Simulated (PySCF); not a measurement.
# C3H3F2O+: NMR shifts and electronic excitations

What NMR shifts and electronic excitations should C3H3F2O+ (`[O+]#CCC(F)F`) show?

Programs: PySCF 2.14.0, with density-fitted response routines of our own. Each step states its level of theory. These are calculated values for one molecule in the gas phase, unless marked as measured. Atoms count from 0, in the outputs and in this text.

### 1 The molecule as given

9 atoms, charge 1, multiplicity 1; geometry from: GFN2-xTB, normal-mode sample at 300 K. It lies 0.30 eV above the xTB minimum.

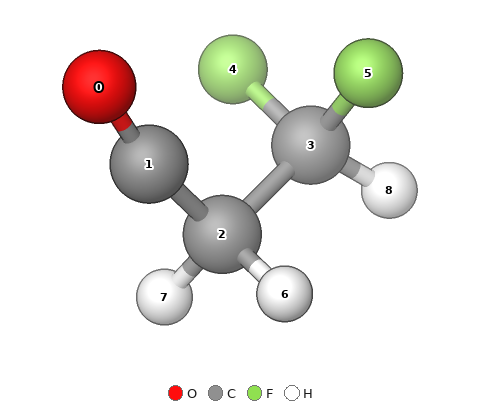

The starting geometry (oxygen red, carbon grey, fluorine green, hydrogen white), atoms numbered.

### 2 Chemical shifts: PBE0/pcSseg-1

What the job is given:

```
{"job": {"kind": "nmr", "xc": "PBE0", "basis": "pcSseg-1"}, "charge": 1, "multiplicity": 1}
O      2.215585     0.668629     0.597466
C      1.393385    -0.023380     0.196935
C      0.230599    -0.622381    -0.210539
C     -0.951085     0.347310     0.003532
F     -1.018463     0.554622     1.344340
F     -0.578587     1.490673    -0.577050
H      0.343060    -0.758644    -1.318622
H      0.086265    -1.605236     0.262422
H     -1.887592     0.089102    -0.499377
```

Method: GIAO PBE0/pcSseg-1 NMR shielding, non-relativistic, gas phase.

Started as:

```bash
$ OMP_NUM_THREADS=1 python probes_run.py task.json out
```

This one command runs all jobs of the session in turn.

The log of the run:

```text
coarse grid: 8376 points
cycle   1  E = -390.0013603303  dE =  1.412e+00  |g| = 9.771e-01  |ddm| = 2.615e+00
cycle   2  E = -389.2737824836  dE =  7.276e-01  |g| = 2.245e+00  |ddm| = 1.648e+00
cycle   3  E = -390.1683909440  dE = -8.946e-01  |g| = 3.637e-01  |ddm| = 1.148e+00
cycle   4  E = -390.1902409421  dE = -2.185e-02  |g| = 8.522e-02  |ddm| = 2.091e-01
cycle   5  E = -390.1912984117  dE = -1.057e-03  |g| = 2.423e-02  |ddm| = 4.770e-02
cycle   6  E = -390.1914091367  dE = -1.107e-04  |g| = 4.771e-03  |ddm| = 1.871e-02
cycle   7  E = -390.1914133858  dE = -4.249e-06  |g| = 1.393e-03  |ddm| = 3.208e-03
final grid: 84160 points
cycle   8  E = -390.2501562996  dE =  7.672e-07  |g| = 1.519e-02  |ddm| = 1.914e-02
cycle   9  E = -390.2499583956  dE =  1.979e-04  |g| = 3.629e-02  |ddm| = 2.357e-02
cycle  10  E = -390.2501981309  dE = -2.397e-04  |g| = 2.402e-03  |ddm| = 1.684e-02
cycle  11  E = -390.2501992077  dE = -1.077e-06  |g| = 3.472e-04  |ddm| = 1.344e-03
cycle  12  E = -390.2501992237  dE = -1.600e-08  |g| = 1.324e-04  |ddm| = 2.936e-04
cycle  13  E = -390.2501992264  dE = -2.691e-09  |g| = 2.333e-05  |ddm| = 8.162e-05
cycle  14  E = -390.2501992265  dE = -1.032e-10  |g| = 9.482e-06  |ddm| = 2.218e-05
converged SCF energy = -390.2501992265

GIAO shielding tensors (ppm)
atom      isotropic    diamagn.    paramagn.     s11        s22        s33       span
  0 O      -66.874     395.170    -462.044   -299.389   -246.046    344.813    644.201
  1 C       15.755     262.865    -247.111   -111.056   -109.132    267.452    378.508
  2 C      164.308     254.436     -90.128    143.144    171.497    178.284     35.140
  3 C       65.535     237.419    -171.885     46.846     70.610     79.147     32.301
  4 F      258.342     472.347    -214.006    171.981    280.513    322.531    150.551
  5 F      272.774     473.101    -200.327    190.762    280.548    347.011    156.250
  6 H       26.703      25.811       0.892     23.196     24.103     32.811      9.615
  7 H       27.037      25.630       1.407     23.232     24.073     33.806     10.575
  8 H       24.194      25.725      -1.531     21.031     22.878     28.673      7.642
```

Wall time 8.6 s (1 thread of Intel Xeon Platinum 8488C, shared host); peak memory 0.52 GiB.

The references, computed at this level on geometries of the same kind, shield at (ppm): 1H TMS 31.72, 13C TMS 186.9, 19F CFCl3 170.9, 17O H2O 336.1. Their shielding less the atom's gives the shift. The references are single molecules in the gas phase, so shifts against H2O, NH3 or PH3 are not on the usual liquid scales. Each atom is listed at this fixed geometry, with no averaging over motion; a spectrum would average atoms that exchange fast.

```csv
atoms,environment,σ (ppm),δ (ppm)
C1,acylium carbon,15.8,171.2
C3,sp3 CH bonded to 2 F,65.5,121.4
C2,sp3 CH2,164.3,22.6
H8,hydrogen on an sp3 CH bonded to 2 F,24.19,7.52
H6,hydrogen on an sp3 CH2,26.70,5.01
H7,hydrogen on an sp3 CH2,27.04,4.68
O0,oxygen bonded to C,-66.9,403.0
F4,fluorine of a CF2 group,258.3,-87.4
F5,fluorine of a CF2 group,272.8,-101.8
```

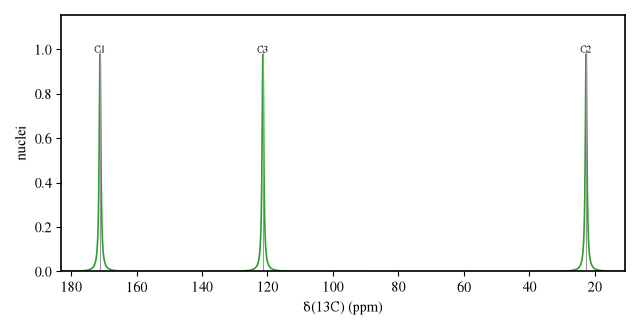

13C lines at the computed shifts, without couplings. Lines are broadened to a width of 0.59 ppm (Lorentzian).

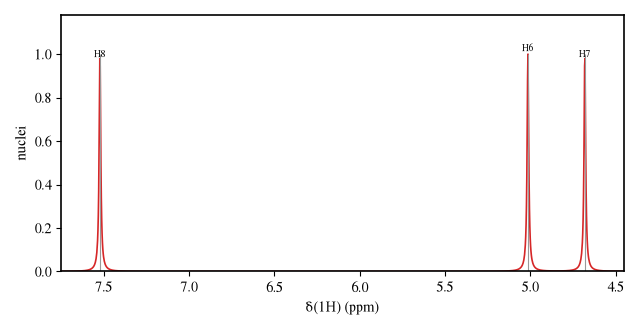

1H lines at the computed shifts, without couplings. Lines are broadened to a width of 0.01 ppm (Lorentzian).

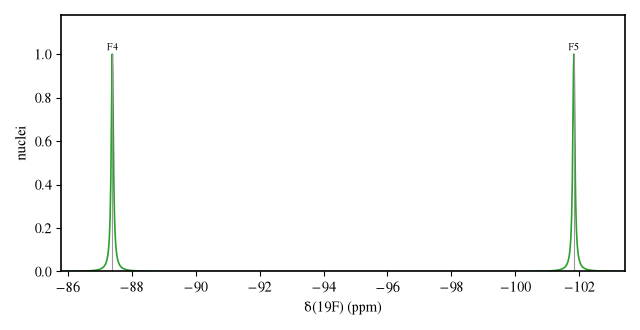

19F lines at the computed shifts, without couplings. Lines are broadened to a width of 0.08 ppm (Lorentzian).

The run also stored atomic charges by several schemes (e):

```csv
atoms,Mulliken,IAO,Hirshfeld,ESP fit
O0,-0.01,-0.01,0.09,-0.04
C1,0.54,0.67,0.42,0.74
C2,-0.31,-0.37,-0.01,-0.54
C3,0.52,0.48,0.21,0.39
F4,-0.25,-0.26,-0.06,-0.15
F5,-0.25,-0.27,-0.05,-0.16
```

Hirshfeld charges:

```csv
atom,value (e)
O0,0.09
C1,0.42
C2,-0.01
C3,0.21
F4,-0.06
F5,-0.05
H6,0.14
H7,0.14
H8,0.11
```

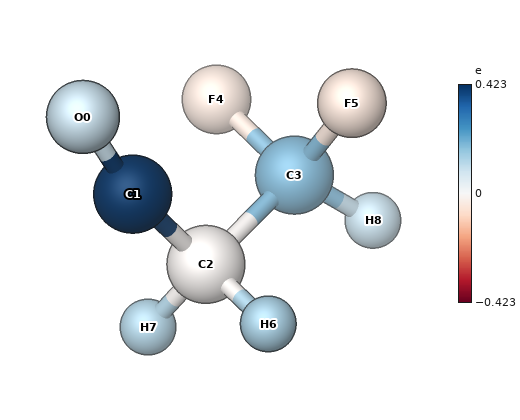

Hirshfeld charges, as colours on the atoms.

Mayer bond orders: O0–C1 2.49, C1–C2 1.12, C2–C3 0.91, C3–F4 1.00, C3–F5 0.99.

### 3 Excited states and response: PBE0/def2-SVPD

Same as in step 2 but for these lines:

```diff
@@ -1,2 +1,2 @@
-{"job": {"kind": "nmr", "xc": "PBE0", "basis": "pcSseg-1"}, "charge": 1, "multiplicity": 1}
+{"job": {"kind": "uv", "xc": "PBE0", "basis": "def2-SVPD", "nstates": 5, "ntriplets": 2}, "charge": 1, "multiplicity": 1}
 O      2.215585     0.668629     0.597466
```

With the program's defaults for keys left out, this is: TDDFT PBE0/def2-SVPD, vertical, gas phase, core orbitals frozen in the response.

The log of the run:

```text
coarse grid: 8376 points
cycle   1  E = -389.7715062477  dE =  1.372e+00  |g| = 9.316e-01  |ddm| = 3.718e+00
cycle   2  E = -389.0841272175  dE =  6.874e-01  |g| = 2.151e+00  |ddm| = 2.620e+00
cycle   3  E = -389.9339614632  dE = -8.498e-01  |g| = 3.359e-01  |ddm| = 1.681e+00
cycle   4  E = -389.9538051491  dE = -1.984e-02  |g| = 8.313e-02  |ddm| = 3.332e-01
cycle   5  E = -389.9548718411  dE = -1.067e-03  |g| = 2.420e-02  |ddm| = 7.801e-02
cycle   6  E = -389.9549870646  dE = -1.152e-04  |g| = 4.515e-03  |ddm| = 3.925e-02
cycle   7  E = -389.9549911798  dE = -4.115e-06  |g| = 1.305e-03  |ddm| = 7.517e-03
final grid: 84160 points
cycle   8  E = -390.0139461999  dE =  2.572e-06  |g| = 1.413e-02  |ddm| = 5.799e-02
cycle   9  E = -390.0137740162  dE =  1.722e-04  |g| = 3.333e-02  |ddm| = 3.406e-02
cycle  10  E = -390.0139837196  dE = -2.097e-04  |g| = 2.431e-03  |ddm| = 2.355e-02
cycle  11  E = -390.0139848469  dE = -1.127e-06  |g| = 3.099e-04  |ddm| = 2.386e-03
cycle  12  E = -390.0139848621  dE = -1.522e-08  |g| = 1.065e-04  |ddm| = 4.040e-04
cycle  13  E = -390.0139848641  dE = -1.984e-09  |g| = 2.222e-05  |ddm| = 1.307e-04
cycle  14  E = -390.0139848642  dE = -9.425e-11  |g| = 9.803e-06  |ddm| = 4.230e-05
converged SCF energy = -390.0139848642

Static polarisability (au): isotropic 35.802, principal 30.146 32.579 44.681

Singlet excitations
state   eV       nm        f      main configurations
  1   5.9538    208.2   0.06626   H->L 0.97
  2   6.1907    200.3   0.00306   H->L+1 0.97
  3   6.8715    180.4   0.00090   H-1->L 0.98
  4   7.2368    171.3   0.00786   H-2->L 0.88
  5   7.4543    166.3   0.00018   H-3->L 0.79, H-1->L+1 0.16

Triplet excitations (Tamm-Dancoff, eV): 5.3743 6.0911
```

Wall time 12 s (1 thread of Intel Xeon Platinum 8488C, shared host); peak memory 0.64 GiB.

Frontier orbitals and where they lie:

```csv
orbital,eV,atoms
HOMO−3,-17.93,"F4 45 %, F5 41 %, C2 5 %"
HOMO−2,-17.63,"F5 41 %, F4 29 %, C3 12 %"
HOMO−1,-17.28,"F4 55 %, F5 38 %"
HOMO,-16.18,"F5 29 %, F4 28 %, C3 16 %"
LUMO,-9.05,"C1 44 %, O0 32 %, C2 10 %"
LUMO+1,-8.56,"C1 44 %, O0 33 %, C2 12 %"
LUMO+2,-4.82,"C1 31 %, C2 22 %, H6 13 %"
```

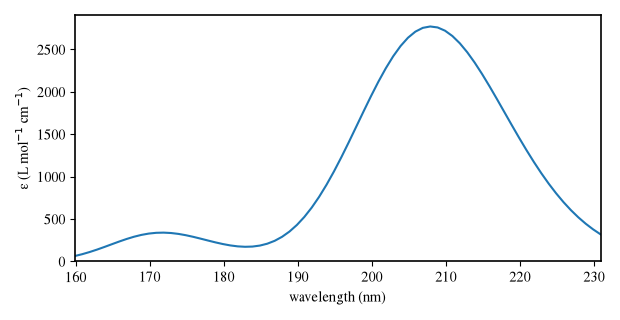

Absorption spectrum: each of the 5 states is a Gaussian band of 0.4 eV half-width at 1/e. Beyond the last state computed it falls off for lack of states.

Ground-state properties from the same run:

```csv
property,computed
polarisability (Å³),5.31
HOMO–LUMO gap (eV),7.13
−ε(HOMO) (eV),16.18
```

### 4 Outcome

```
                                quantity                        value
  13C shifts against TMS (PBE0/pcSseg-1)       171.2, 121.4, 22.6 ppm
   1H shifts against TMS (PBE0/pcSseg-1)         7.52, 5.01, 4.68 ppm
  17O shifts against H2O (PBE0/pcSseg-1)                    403.0 ppm
19F shifts against CFCl3 (PBE0/pcSseg-1)            -87.4, -101.8 ppm
         lowest singlet (PBE0/def2-SVPD)  5.95 eV (208 nm), f = 0.066
                          lowest triplet                      5.37 eV
```

What this shows: Shifts at one fixed geometry are not the observed spectrum, which averages over the motion. At PBE0/pcSseg-1: Shielding is most anisotropic at O0 (span 644 ppm, paramagnetic term -462 ppm). The lowest singlet, at 5.95 eV, is HOMO→LUMO 0.97 and is bright. The lowest triplet lies 0.58 eV below the lowest singlet (triplets in Tamm-Dancoff, singlets in full TDDFT).
